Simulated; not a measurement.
# Bands of PdS₂ along high-symmetry lines

A single layer of PdS₂ with a hexagonal cell, 2.5 Å from its lowest to its highest nuclei, a = 3.554 Å in the plane. These bands were taken from a PBE calculation by the program (a plane-wave cutoff of 420 eV and 12 × 12 × 1 k-points). Dots are the computed points. Zero is the top of the valence band.

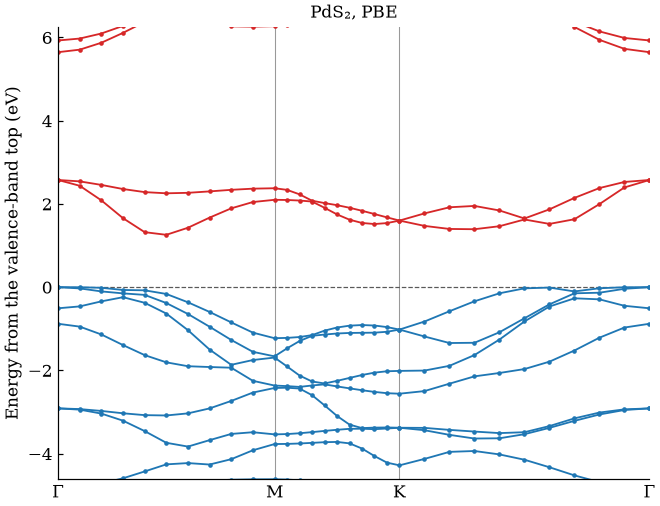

On the lines shown, the highest filled state is at Γ, the lowest empty one between Γ and M (about 50 % of the way from Γ). That makes an indirect gap of 1.26 eV. Vertical transitions start at 1.40 eV, between Γ and M (about 40 % of the way from Γ). Another maximum, between Γ and K (about 40 % of the way from Γ), lies only 10 meV lower. PBE as a rule gives too small a gap, so the measured one is probably larger. The run leaves out spin–orbit coupling, which splits some of these bands by up to a few tenths of an eV.

| point | highest filled (eV) | lowest empty (eV) | difference (eV) |
| --- | --- | --- | --- |
| Γ | 0.00 | 2.58 | 2.58 |
| M | −1.23 | 2.10 | 3.33 |
| K | −1.02 | 1.60 | 2.62 |

The run (SCF and bands, PBE, PdS2, 3 atoms, k-mesh 12×12×1, cutoff 420 eV) took 32 s on 8 threads of Intel Xeon at 2.70GHz, shared host.
